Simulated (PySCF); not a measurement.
# CH4O2 (methanediol) at 3 levels

We compute a comparison of 3 runs (MP2/pcseg-0, MP2/pcseg-1, MP2/pcseg-2) of CH4O2 (methanediol). The job is set up through a Python script.

The calculation is run with PySCF 2.14.0.

**1. Starting point**

The species is CH4O2 (7 atoms), meant as a singlet with charge 0. SMILES: `OCO`. Geometry: relaxed at PBE0-D4/def2-TZVP. This is a higher conformer, about 15 kJ/mol above the lowest found by a separate search.

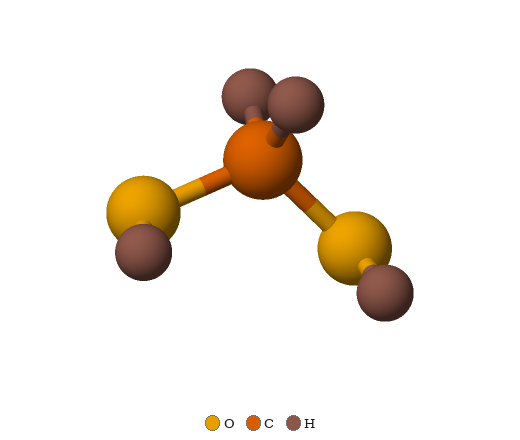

The structure, seen from a chosen angle (oxygen amber, carbon orange, hydrogen brown).

**2. The energy at MP2/pcseg-0 (run 1)**

Input file job.py:

```python
from pyscf import gto, mp

mol = gto.M(
    atom=[
    ('O', (-1.179670, -0.442480, -0.114040)),
    ('C', (-0.056830, 0.262760, 0.326010)),
    ('O', (1.123360, -0.484850, 0.321120)),
    ('H', (-1.170080, -0.494150, -1.073060)),
    ('H', (0.069750, 1.188620, -0.253590)),
    ('H', (-0.249370, 0.512030, 1.369080)),
    ('H', (1.462850, -0.541920, -0.575520)),
],
    max_memory=1860,
    charge=0,
    verbose=3,
    basis='pcseg-0',
)

mf = mol.RHF()
mf.conv_tol = 1e-10
mf.kernel()
if not mf.converged:
    mf = mf.newton().run(mf.mo_coeff, mf.mo_occ)

pt = mp.MP2(mf, frozen=3).run()
energy = pt.e_tot
print('Final energy', energy)
```

Started as:

```sh
$ OMP_NUM_THREADS=1 python job.py
```

The program printed:

```text
converged SCF energy = -189.314279635343
E(RMP2) = -189.646715076975  E_corr = -0.33243544163109
E(SCS-RMP2) = -189.64419051213  E_corr = -0.329910876786179
Final energy -189.64671507697457
```

Wall time 0.52 s (1 thread of Intel Xeon 6975P-C (Granite Rapids), shared host); peak memory 0.12 GiB.

**3. A single-point energy at MP2/pcseg-1 (run 2)**

Input file mol.xyz:

```xyz
7
CH4O2
O     -1.179670    -0.442480    -0.114040
C     -0.056830     0.262760     0.326010
O      1.123360    -0.484850     0.321120
H     -1.170080    -0.494150    -1.073060
H      0.069750     1.188620    -0.253590
H     -0.249370     0.512030     1.369080
H      1.462850    -0.541920    -0.575520
```

Input file input.py:

```python
from pyscf import gto, mp

system = gto.Mole()
system.atom = 'mol.xyz'
system.verbose = 3
system.max_memory = 1860
system.spin = 0
system.charge = 0
system.basis = 'pcseg-1'
system.build()

myscf = system.RHF()
myscf.conv_tol = 1e-10
myscf.kernel()
if not myscf.converged:
    myscf = myscf.newton().run(myscf.mo_coeff, myscf.mo_occ)

pt = mp.MP2(myscf, frozen=3).run()
etot = pt.e_tot
print(f'total energy: {etot:.8f} hartree')
```

Started as:

```sh
$ OMP_NUM_THREADS=1 python input.py
```

The program printed:

```text
converged SCF energy = -189.85525881193
E(RMP2) = -190.375704852075  E_corr = -0.520446040145171
E(SCS-RMP2) = -190.36482996761  E_corr = -0.509571155680516
total energy: -190.37570485 hartree
```

It took 0.7 s on 1 thread of Intel Xeon 6975P-C (Granite Rapids), shared host; peak memory 0.14 GiB.

**4. The energy at MP2/pcseg-2 (run 3)**

Input file input.py:

```python
# OCO
from pyscf import gto, mp

mol = gto.M(
    atom='''
O   -1.179670  -0.442480  -0.114040
C   -0.056830   0.262760   0.326010
O    1.123360  -0.484850   0.321120
H   -1.170080  -0.494150  -1.073060
H    0.069750   1.188620  -0.253590
H   -0.249370   0.512030   1.369080
H    1.462850  -0.541920  -0.575520
''',
    max_memory=1860,
    charge=0,
    verbose=4,
    basis='pcseg-2',
)

mf = mol.RHF()
mf.conv_tol = 1e-10
mf.kernel()
if not mf.converged:
    mf = mf.newton().run(mf.mo_coeff, mf.mo_occ)

pt = mp.MP2(mf, frozen=3).run()
e_tot = pt.e_tot
print('E(%s) = %.9f' % ('MP2', e_tot))
```

Started as:

```sh
$ OMP_NUM_THREADS=1 python input.py
```

The program printed:

```text
PySCF version 2.14.0

[INPUT] num. atoms = 7
[INPUT] num. electrons = 26
[INPUT] charge = 0
[INPUT] spin (= nelec alpha-beta = 2S) = 0
[INPUT] symmetry False subgroup None
[INPUT] Mole.unit = angstrom
[INPUT] Symbol           X                Y                Z      unit          X                Y                Z       unit  Magmom
[INPUT]  1 O     -1.179670000000  -0.442480000000  -0.114040000000 AA   -2.229253217366  -0.836166015598  -0.215504367245 Bohr   0.0
[INPUT]  2 C     -0.056830000000   0.262760000000   0.326010000000 AA   -0.107393135659   0.496544436491   0.616069613869 Bohr   0.0
[INPUT]  3 O      1.123360000000  -0.484850000000   0.321120000000 AA    2.122842739291  -0.916233711495   0.606828853120 Bohr   0.0
[INPUT]  4 H     -1.170080000000  -0.494150000000  -1.073060000000 AA   -2.211130743831  -0.933808164454  -2.027789515226 Bohr   0.0
[INPUT]  5 H      0.069750000000   1.188620000000  -0.253590000000 AA    0.131808397188   2.246166266181  -0.479215647928 Bohr   0.0
[INPUT]  6 H     -0.249370000000   0.512030000000   1.369080000000 AA   -0.471241003683   0.967596467561   2.587186242620 Bohr   0.0
[INPUT]  7 H      1.462850000000  -0.541920000000  -0.575520000000 AA    2.764385861320  -1.024080381424  -1.087575179210 Bohr   0.0

nuclear repulsion = 81.5529050055524
number of shells = 24
number of NR pGTOs = 206
number of NR cGTOs = 146
basis = pcseg-2
ecp = {}

******** <class 'pyscf.scf.hf.RHF'> ********
method = RHF
initial guess = minao
damping factor = 0
level_shift factor = 0
DIIS = <class 'pyscf.scf.diis.CDIIS'>
diis_start_cycle = 1
diis_space = 8
diis_damp = 0
SCF conv_tol = 1e-10
SCF conv_tol_grad = None
SCF max_cycles = 50
direct_scf = True
direct_scf_tol = 1e-13
Set gradient conv threshold to 1e-05
Initial guess from minao.
init E= -190.253937360286
  HOMO = -0.356822028270911  LUMO = 0.0576037274162662  gap/eV = 11.27710
cycle= 1 E= -189.894070601405  delta_E= 0.36  |g|= 0.666  |ddm|= 1.77
  HOMO = -0.426703948218238  LUMO = 0.0680011696085803  gap/eV = 13.46161
cycle= 2 E= -189.960719658822  delta_E= -0.0666  |g|= 0.372  |ddm|= 0.553
  HOMO = -0.476709799274959  LUMO = 0.0783551990490423  gap/eV = 15.10409
cycle= 3 E= -189.983704045272  delta_E= -0.023  |g|= 0.0474  |ddm|= 0.18
  HOMO = -0.469265210085064  LUMO = 0.082581742028772  gap/eV = 15.01652
cycle= 4 E= -189.984360364456  delta_E= -0.000656  |g|= 0.0119  |ddm|= 0.0453
  HOMO = -0.4722911444575  LUMO = 0.0820574232048656  gap/eV = 15.08459
cycle= 5 E= -189.984412388162  delta_E= -5.2e-05  |g|= 0.00308  |ddm|= 0.0148
  HOMO = -0.471836410366516  LUMO = 0.0820893216272864  gap/eV = 15.07309
cycle= 6 E= -189.98441676976  delta_E= -4.38e-06  |g|= 0.00103  |ddm|= 0.00423
  HOMO = -0.472007865522665  LUMO = 0.0821252875913734  gap/eV = 15.07873
cycle= 7 E= -189.984417298773  delta_E= -5.29e-07  |g|= 0.000259  |ddm|= 0.00147
  HOMO = -0.472007118635288  LUMO = 0.0821287464157558  gap/eV = 15.07880
cycle= 8 E= -189.984417344431  delta_E= -4.57e-08  |g|= 4.3e-05  |ddm|= 0.000502
  HOMO = -0.472004493998458  LUMO = 0.082130268965904  gap/eV = 15.07877
cycle= 9 E= -189.984417345648  delta_E= -1.22e-09  |g|= 8.53e-06  |ddm|= 8.94e-05
  HOMO = -0.472003673695117  LUMO = 0.0821299186033171  gap/eV = 15.07874
cycle= 10 E= -189.984417345696  delta_E= -4.77e-11  |g|= 1.86e-06  |ddm|= 2.03e-05
  HOMO = -0.472003695076799  LUMO = 0.0821299231175683  gap/eV = 15.07874
Extra cycle  E= -189.984417345698  delta_E= -1.88e-12  |g|= 8.07e-07  |ddm|= 2.98e-06
converged SCF energy = -189.984417345698

******** <class 'pyscf.mp.mp2.RMP2'> ********
nocc = 10, nmo = 143
frozen orbitals 3
E(RMP2) = -190.634587788379  E_corr = -0.650170442681061
E(SCS-RMP2) = -190.625870768385  E_corr = -0.641453422687426
E_corr(same-spin) = -0.160097432919054
E_corr(oppo-spin) = -0.490073009762007
E(MP2) = -190.634587788
```

Run time: 5.1 s. Hardware: 1 thread of Intel Xeon 6975P-C (Granite Rapids), shared host; peak memory 0.67 GiB.

**5. Overview of the runs**

```csv
run,level,energy (Eh),dipole moment (D) of the reference,HOMO energy (eV),LUMO energy (eV),wall time
1,MP2/pcseg-0,-189.646715,3.66,-12.68,4.74,0.52 s
2,MP2/pcseg-1,-190.375705,3.10,-12.86,3.79,0.7 s
3,MP2/pcseg-2,-190.634588,2.96,-12.84,2.23,5.1 s
```

**6. What came out**

| quantity | value |
| --- | --- |
| run 3: total energy | -190.63459 Eh |
| run 3: dipole moment (Hartree–Fock density) | 2.96 D |
| run 3: HOMO energy (Hartree–Fock orbitals) | -12.84 eV |
| run 3: LUMO energy (Hartree–Fock orbitals) | 2.23 eV |
| run 3: HOMO–LUMO gap (Hartree–Fock orbitals) | 15.08 eV |
| run 3: correlation energy (3 core orbitals frozen) | -650.2 mEh |

What this shows: Over the runs the total energy spans 26.881 eV. All runs together took 6.3 s, the longest 5.1 s.
